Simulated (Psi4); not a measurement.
**Run report: VF5, single-point calculation**

- system: VF5
- method: MP2/6-31G*, RHF (Psi4 1.11)

A bond length was changed on purpose from its optimised value.

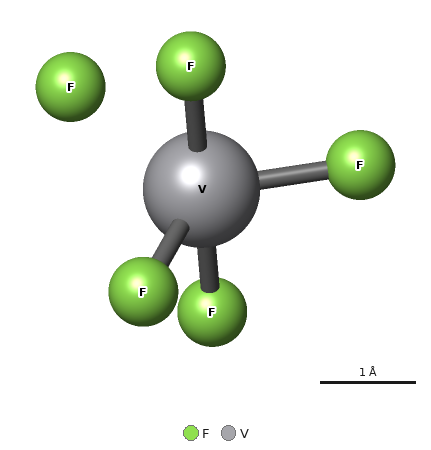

Figure 1. The input geometry (ball-and-stick view, seen at a tilt). Sticks mark near contacts. Bond lengths as drawn: F–V 1.70 to 1.73 Å.

**Input file (job.py)**
```python
import psi4

psi4.set_memory('2200 MB')
psi4.set_num_threads(1)
psi4.core.set_output_file('psi4.out', False)

with open('f5v.xyz') as f:
    atoms = ''.join(f.readlines()[2:])
geom = psi4.geometry('0 1\n' + atoms + 'symmetry c1')

psi4.set_options({
    'basis': '6-31G*',
    'reference': 'rhf',
    'puream': True,
    'e_convergence': 1e-09,
    'd_convergence': 1e-08,
    'scf_type': 'pk',
    'num_frozen_docc': 10,
    'mp2_type': 'conv',
})

e, wfn = psi4.energy('mp2', return_wfn=True)
print('E =', round(e, 9))
```

**File f5v.xyz**
```
6
F5V
F     -1.110542    -1.032364     0.983417
V     -0.459472     0.216376    -0.028693
F      1.531430    -0.721120     0.095680
F     -1.530462    -0.227974    -1.265643
F      0.191778     1.464716    -1.041173
F     -0.920032     1.382146     1.112887
```

Hardware: 1 thread of AMD EPYC (Zen 3), 128 GiB of memory available, shared host.

Command:
```bash
python job.py
```

**Output**
```
=> Loading Basis Set <=

    Name: 6-31G*
    Role: ORBITAL
    Keyword: BASIS

         ---------------------------------------------------------
                                   SCF
                              RHF Reference
                        1 Threads,   2098 MiB Core
         ---------------------------------------------------------

  ==> Geometry <==

    Molecular point group: c1
    Full point group: C1

    Geometry (in Angstrom), charge = 0, multiplicity = 1:

       Center              X                  Y                   Z               Mass
    ------------   -----------------  -----------------  -----------------  -----------------
         F           -0.710893318620    -1.220558474618     1.008382466157    18.998403162730
         V           -0.059823318620     0.028181525382    -0.003727533843    50.943957040000
         F            1.931078681380    -0.909314474618     0.120645466157    18.998403162730
         F           -1.130813318620    -0.416168474618    -1.240677533843    18.998403162730
         F            0.591426681380     1.276521525382    -1.016207533843    18.998403162730
         F           -0.520383318620     1.193951525382     1.137852466157    18.998403162730

  Running in c1 symmetry.

  Rotational constants: A =      0.08593  B =      0.08392  C =      0.07227 [cm^-1]
  Rotational constants: A =   2576.01572  B =   2515.89871  C =   2166.71701 [MHz]
  Nuclear repulsion =  458.770774244144718

  Charge       = 0
  Multiplicity = 1
  Electrons    = 68
  Nalpha       = 34
  Nbeta        = 34

  ==> Algorithm <==

  SCF Algorithm Type is PK.
  DIIS enabled.
  MOM disabled.
  Fractional occupation disabled.
  Guess Type is SAD.
  Energy threshold   = 1.00e-09
  Density threshold  = 1.00e-08
  Integral threshold = 1.00e-12

  ==> Primary Basis <==

  Basis Set: 6-31G*
    Blend: 6-31G*
    Number of shells: 42
    Number of basis functions: 104
    Number of Cartesian functions: 114
    Spherical Harmonics?: true
    Max angular momentum: 3

  ==> Integral Setup <==

  Using in-core PK algorithm.
   Calculation information:
      Number of atoms:                   6
      Number of AO shells:              42
      Number of primitives:            118
      Number of atomic orbitals:       114
      Number of basis functions:       104

      Integral cutoff                 1.00e-12
      Number of threads:                 1

  Performing in-core PK
  Using 29817060 doubles for integral storage.
  We computed 333349 shell quartets total.
  Whereas there are 408156 unique shell quartets.

  ==> DiskJK: Disk-Based J/K Matrices <==

    J tasked:                  Yes
    K tasked:                  Yes
    wK tasked:                  No
    Memory [MiB]:             1573
    Schwarz Cutoff:          1E-12

  Minimum eigenvalue in the overlap matrix is 2.4255230251E-02.
  Reciprocal condition number of the overlap matrix is 7.6643116217E-03.
    Using symmetric orthogonalization.

  ==> Pre-Iterations <==

  SCF Guess: Superposition of Atomic Densities via on-the-fly atomic UHF (no occupation information).

   -------------------------
    Irrep   Nso     Nmo
   -------------------------
     A        104     104
   -------------------------
    Total     104     104
   -------------------------

  ==> Iterations <==

                        Total Energy        Delta E     RMS |[F,P]|

   @RHF iter SAD: -1437.18564074437859   -1.43719e+03   0.00000e+00
   @RHF iter   1: -1439.25027324328948   -2.06463e+00   1.12213e-02 DIIS/ADIIS
   @RHF iter   2: -1422.59537489683885    1.66549e+01   5.68102e-02 DIIS/ADIIS
   @RHF iter   3: -1439.34957792960017   -1.67542e+01   1.25814e-02 DIIS/ADIIS
   @RHF iter   4: -1439.88780543237954   -5.38228e-01   2.13433e-03 DIIS/ADIIS
   @RHF iter   5: -1439.90272338705449   -1.49180e-02   5.12074e-04 DIIS/ADIIS
   @RHF iter   6: -1439.90510970807691   -2.38632e-03   1.82313e-04 DIIS/ADIIS
   @RHF iter   7: -1439.90583139992987   -7.21692e-04   1.20294e-04 DIIS/ADIIS
   @RHF iter   8: -1439.90610990938762   -2.78509e-04   5.02178e-05 DIIS
   @RHF iter   9: -1439.90618663010378   -7.67207e-05   2.16585e-05 DIIS
   @RHF iter  10: -1439.90619858849300   -1.19584e-05   1.35470e-05 DIIS
   @RHF iter  11: -1439.90620209324561   -3.50475e-06   4.04767e-06 DIIS
   @RHF iter  12: -1439.90620271360422   -6.20359e-07   1.34808e-06 DIIS
   @RHF iter  13: -1439.90620277341850   -5.98143e-08   3.79111e-07 DIIS
   @RHF iter  14: -1439.90620277736434   -3.94584e-09   1.51838e-07 DIIS
   @RHF iter  15: -1439.90620277785843   -4.94083e-10   5.52922e-08 DIIS
   @RHF iter  16: -1439.90620277793710   -7.86713e-11   2.48817e-08 DIIS
   @RHF iter  17: -1439.90620277794733   -1.02318e-11   1.15316e-08 DIIS
   @RHF iter  18: -1439.90620277795301   -5.68434e-12   5.12517e-09 DIIS
  Energy and wave function converged.

  ==> Post-Iterations <==

    Orbital Energies [Eh]
    ---------------------

    Doubly Occupied:

       1A   -202.125388     2A    -26.411359     3A    -26.411309
       4A    -26.364158     5A    -26.364152     6A    -26.278386
       7A    -24.528413     8A    -20.678353     9A    -20.678011
      10A    -20.676615    11A     -3.643211    12A     -2.472005
      13A     -2.467355    14A     -2.454949    15A     -1.666153
      16A     -1.652798    17A     -1.631845    18A     -1.602264
      19A     -1.496272    20A     -0.819296    21A     -0.801989
      22A     -0.789817    23A     -0.786159    24A     -0.776174
      25A     -0.748828    26A     -0.733629    27A     -0.707096
      28A     -0.688977    29A     -0.686881    30A     -0.676206
      31A     -0.674359    32A     -0.602714    33A     -0.600257
      34A     -0.572661

    Virtual:

      35A     -0.138568    36A     -0.117853    37A     -0.111399
      38A     -0.098944    39A     -0.024204    40A      0.078029
      41A      0.093838    42A      0.107695    43A      0.108947
      44A      0.312901    45A      0.363695    46A      0.366867
      47A      0.423276    48A      1.068928    49A      1.092037
      50A      1.141197    51A      1.158000    52A      1.362927
      53A      1.390716    54A      1.420997    55A      1.435013
      56A      1.439591    57A      1.447499    58A      1.506094
      59A      1.524522    60A      1.570785    61A      1.579682
      62A      1.585055    63A      1.610128    64A      1.644845
      65A      1.648503    66A      1.650049    67A      1.666357
      68A      1.751408    69A      1.753759    70A      1.788858
      71A      1.820647    72A      1.823844    73A      1.922377
      74A      1.972601    75A      1.981763    76A      2.041367
      77A      2.049192    78A      2.050503    79A      2.055650
      80A      2.059573    81A      2.072816    82A      2.092042
      83A      2.124040    84A      2.131506    85A      2.141688
      86A      2.143127    87A      2.158581    88A      2.173555
      89A      2.197292    90A      2.210727    91A      2.259995
      92A      2.328095    93A      2.360235    94A      2.378242
      95A      2.434256    96A      2.525348    97A      2.579693
      98A      2.732483    99A      2.838141   100A      2.840301
     101A      2.879851   102A      2.901565   103A      2.922727
     104A      3.429260

    Final Occupation by Irrep:
              A
    DOCC [    34 ]
    NA   [    34 ]
    NB   [    34 ]

  @RHF Final Energy: -1439.90620277795301

   => Energetics <=

    Nuclear Repulsion Energy =            458.7707742441447181
    One-Electron Energy =               -2896.8178769995506627
    Two-Electron Energy =                 998.1408999774528183
    Total Energy =                      -1439.9062027779530126

Computation Completed

Properties will be evaluated at   0.000000,   0.000000,   0.000000 [a0]

Properties computed using the SCF density matrix

 Multipole Moments:

 ------------------------------------------------------------------------------------
     Multipole            Electronic (a.u.)      Nuclear  (a.u.)        Total (a.u.)
 ------------------------------------------------------------------------------------

 L = 1.  Multiply by 2.5417464519 to convert [e a0] to [Debye]
 Dipole X            :         -0.9679208            0.1281278           -0.8397929
 Dipole Y            :          0.4559719           -0.0603584            0.3956136
 Dipole Z            :         -0.0602808            0.0079835           -0.0522972
 Magnitude           :                                                    0.9297835

 ------------------------------------------------------------------------------------

	total time  =          5 seconds =       0.08 minutes
 MINTS: Wrapper to libmints.

   Calculation information:
      Number of threads:                 1
      Number of atoms:                   6
      Number of AO shells:              42
      Number of SO shells:              42
      Number of primitives:            118
      Number of atomic orbitals:       114
      Number of basis functions:       104

      Number of irreps:                  1
      Integral cutoff                 1.00e-12
      Number of functions per irrep: [ 104 ]

 OEINTS: Overlap, kinetic, potential, dipole, and quadrupole integrals
         stored in file 35.

      Computing two-electron integrals...done
      Computed 13311404 non-zero two-electron integrals.
        Stored in file 33.

  Module OCC Options:
  ----------------------------------------------------------------------------
  ACTIVE                        => (empty)
  BASIS_RELATIVISTIC            => (empty)
  BENCH                         => (empty)
  CACHELEVEL                    => (empty)
  CCL_ENERGY                    => (empty)
  CC_MAXITER                    => (empty)
  CC_TYPE                       => (empty)
  CEPA_OS_SCALE                 => (empty)
  CEPA_SOS_SCALE                => (empty)
  CEPA_SS_SCALE                 => (empty)
  CEPA_TYPE                     => (empty)
  CI_TYPE                       => (empty)
  CUBEPROP_BASIS_FUNCTIONS      => (empty)
  CUBEPROP_FILEPATH             => (empty)
  CUBEPROP_ISOCONTOUR_THRESHOLD => (empty)
  CUBEPROP_ORBITALS             => (empty)
  CUBEPROP_TASKS                => (empty)
  CUBIC_BASIS_TOLERANCE         => (empty)
  CUBIC_BLOCK_MAX_POINTS        => (empty)
  CUBIC_GRID_OVERAGE            => (empty)
  CUBIC_GRID_SPACING            => (empty)
  CUTOFF                        => (empty)
  DDX                           => (empty)
  DEBUG                         => (empty)
  DERTYPE                       => (empty)
  DF_BASIS_CC                   => (empty)
  DIE_IF_NOT_CONVERGED          => (empty)
  DIIS_MAX_VECS                 => (empty)
  DIIS_MIN_VECS                 => (empty)
  DKH_ORDER                     => (empty)
  DOCC                          => (empty)
  DO_DIIS                       => (empty)
  DO_LEVEL_SHIFT                => (empty)
  DO_SCS                        => (empty)
  DO_SOS                        => (empty)
  E3_SCALE                      => (empty)
  EA_POLES                      => (empty)
  EKT_EA                        => (empty)
  EKT_IP                        => (empty)
  EP_EA_POLES                   => (empty)
  EP_IP_POLES                   => (empty)
  EP_MAXITER                    => (empty)
  EXTERNAL_POTENTIAL_SYMMETRY   => (empty)
  E_CONVERGENCE                 => 1e-09           !
  FREEZE_CORE                   => (empty)
  FREEZE_CORE_POLICY            => (empty)
  FROZEN_DOCC                   => (empty)
  FROZEN_UOCC                   => (empty)
  INTEGRAL_PACKAGE              => (empty)
  IP_POLES                      => (empty)
  LEVEL_SHIFT                   => (empty)
  LITERAL_CFOUR                 => (empty)
  LS_THC_BASIS_TOLERANCE        => (empty)
  LS_THC_DF                     => (empty)
  LS_THC_PRUNING_SCHEME         => (empty)
  LS_THC_RADIAL_POINTS          => (empty)
  LS_THC_SPHERICAL_POINTS       => (empty)
  LS_THC_S_EPSILON              => (empty)
  LS_THC_WEIGHTS_TOLERANCE      => (empty)
  MAT_NUM_COLUMN_PRINT          => (empty)
  MAX_MOGRAD_CONVERGENCE        => (empty)
  MAX_RADIAL_MOMENT             => (empty)
  MBIS_D_CONVERGENCE            => (empty)
  MBIS_MAXITER                  => (empty)
  MBIS_PRUNING_SCHEME           => (empty)
  MBIS_RADIAL_POINTS            => (empty)
  MBIS_SPHERICAL_POINTS         => (empty)
  MOGRAD_DAMPING                => (empty)
  MOLDEN_WITH_VIRTUAL           => (empty)
  MO_MAXITER                    => (empty)
  MO_READ                       => (empty)
  MO_STEP_MAX                   => (empty)
  MO_WRITE                      => (empty)
  MP2_OS_SCALE                  => (empty)
  MP2_SOS_SCALE                 => (empty)
  MP2_SOS_SCALE2                => (empty)
  MP2_SS_SCALE                  => (empty)
  MP2_TYPE                      => CONV            !
  MP_TYPE                       => (empty)
  NAT_ORBS                      => (empty)
  NUM_FROZEN_DOCC               => 10              !
  NUM_FROZEN_UOCC               => (empty)
  NUM_GPUS                      => (empty)
  OCC_ORBS_PRINT                => (empty)
  OEPROP                        => (empty)
  OPT_METHOD                    => (empty)
  ORBITAL_OPTIMIZER_PACKAGE     => (empty)
  ORB_OPT                       => FALSE           !
  ORB_RESP_SOLVER               => (empty)
  ORTH_TYPE                     => (empty)
  OS_SCALE                      => (empty)
  PARENT_SYMMETRY               => (empty)
  PCG_BETA_TYPE                 => (empty)
  PCG_CONVERGENCE               => (empty)
  PCG_MAXITER                   => (empty)
  PCM                           => (empty)
  PE                            => (empty)
  PRINT                         => (empty)
  PRINT_NOONS                   => (empty)
  PROPERTIES                    => (empty)
  PROPERTIES_ORIGIN             => (empty)
  PUREAM                        => TRUE            !
  QC_MODULE                     => (empty)
  RAS1                          => (empty)
  RAS2                          => (empty)
  RAS3                          => (empty)
  RAS4                          => (empty)
  RELATIVISTIC                  => (empty)
  RELAXED                       => (empty)
  REMP_A                        => (empty)
  RESTRICTED_DOCC               => (empty)
  RESTRICTED_UOCC               => (empty)
  RMS_MOGRAD_CONVERGENCE        => (empty)
  R_CONVERGENCE                 => (empty)
  SCF_TYPE                      => PK              !
  SCREENING                     => (empty)
  SCS_TYPE                      => (empty)
  SOCC                          => (empty)
  SOS_TYPE                      => (empty)
  SPIN_SCALE_TYPE               => NONE            !
  SS_SCALE                      => (empty)
  SYMMETRIZE                    => (empty)
  TPDM_ABCD_TYPE                => (empty)
  WFN                           => (empty)
  WFN_TYPE                      => OMP2            !
  WRITER_FILE_LABEL             => (empty)
  ZORA_BASIS_TOLERANCE          => (empty)
  ZORA_NR_DEBUG                 => (empty)
  ZORA_PRUNING_SCHEME           => (empty)
  ZORA_RADIAL_POINTS            => (empty)
  ZORA_SPHERICAL_POINTS         => (empty)

 ==============================================================================
 ==============================================================================
 ==============================================================================

                             MP2

 ==============================================================================
 ==============================================================================
 ==============================================================================

	MO spaces per irreps...

	IRREP   FC    OCC   VIR  FV
	==============================
	   A    10    24    70    0
	==============================

	Memory is   2200 MB
	Cost of iabc is     88 MB
	Cost of abcd is    176 MB
	Switching to the incore algorithm for iabc..
	Switching to the incore algorithm for abcd..

	Computing MP2 energy using SCF MOs (Canonical MP2)...
	==============================================================================
	Nuclear Repulsion Energy (a.u.)    :   458.77077424414472
	SCF Energy (a.u.)                  : -1439.90620277795301
	REF Energy (a.u.)                  : -1439.90620277795301
	Alpha-Alpha Contribution (a.u.)    :    -0.21074820094788
	Alpha-Beta Contribution (a.u.)     :    -0.96828871479537
	Beta-Beta Contribution (a.u.)      :    -0.21074820094788
	Scaled_SS Correlation Energy (a.u.):    -0.14049880063192
	Scaled_OS Correlation Energy (a.u.):    -1.16194645775445
	SCS-MP2 Total Energy (a.u.)        : -1441.20864803633958
	SOS-MP2 Total Energy (a.u.)        : -1441.06814923570755
	SCSN-MP2 Total Energy (a.u.)       : -1440.64803644528934
	SCS-MP2-VDW Total Energy (a.u.)    : -1441.35636053383882
	SOS-PI-MP2 Total Energy (a.u.)     : -1441.26180697866653
	MP2 Correlation Energy (a.u.)      :    -1.38978511669112
	MP2 Total Energy (a.u.)            : -1441.29598789464421
	==============================================================================

	total time  =          3 seconds =       0.05 minutes
```

**Standard output**
```
E = -1441.295987895
```

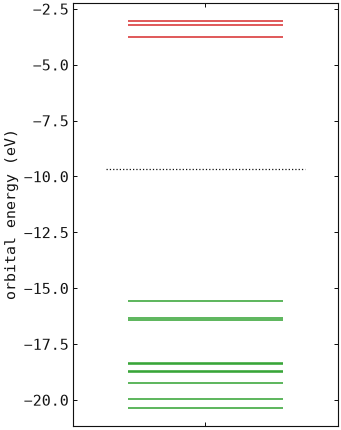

Figure 2. Orbital energies near the frontier (SCF reference); the dotted line parts filled from empty levels, and levels within 0.02 eV of each other stand side by side. Highest filled −15.58 eV, lowest empty −3.77 eV, 11.81 eV apart.

**Key numbers**

```csv
quantity,value
outcome,converged
total energy,−1441.295988 hartree
SCF energy,−1439.906203 hartree
MP2 energy,−1441.295988 hartree
correlation energy,−1.389785 hartree
basis functions,104
HOMO of the SCF reference,−15.58 eV
LUMO of the SCF reference,−3.77 eV
wall time,12 s
peak memory,0.69 GiB
```
